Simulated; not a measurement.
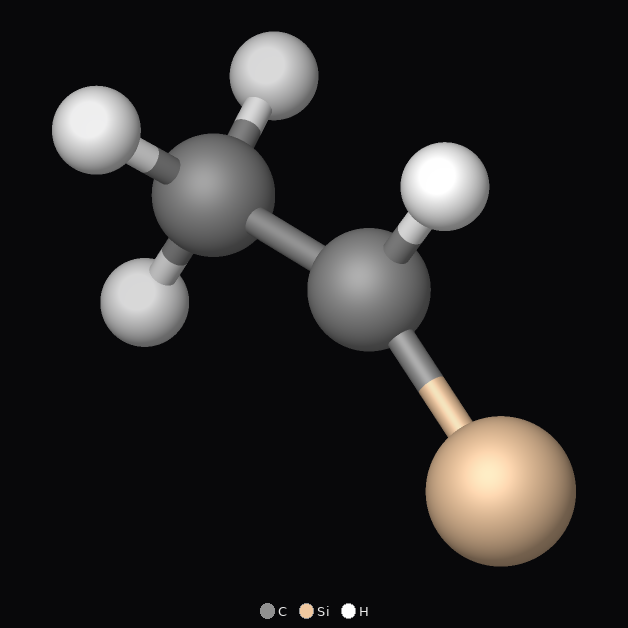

The computed structure is the end point of a PBE0-D4/def2-TZVP optimisation. No frequency run is at hand to confirm it as a minimum. Level of theory: RKS PBE0-D4/def2-TZVP.

Estimate the dispersion correction.

−9.8 kJ/mol.

Give the dipole moment at this level.

0.58 D.

The PBE0-D4/def2-TZVP run behind this (7 atoms in its input) took 17 s of wall time on 2 threads of Arm Neoverse V1. The host was shared, and the program was a development build.
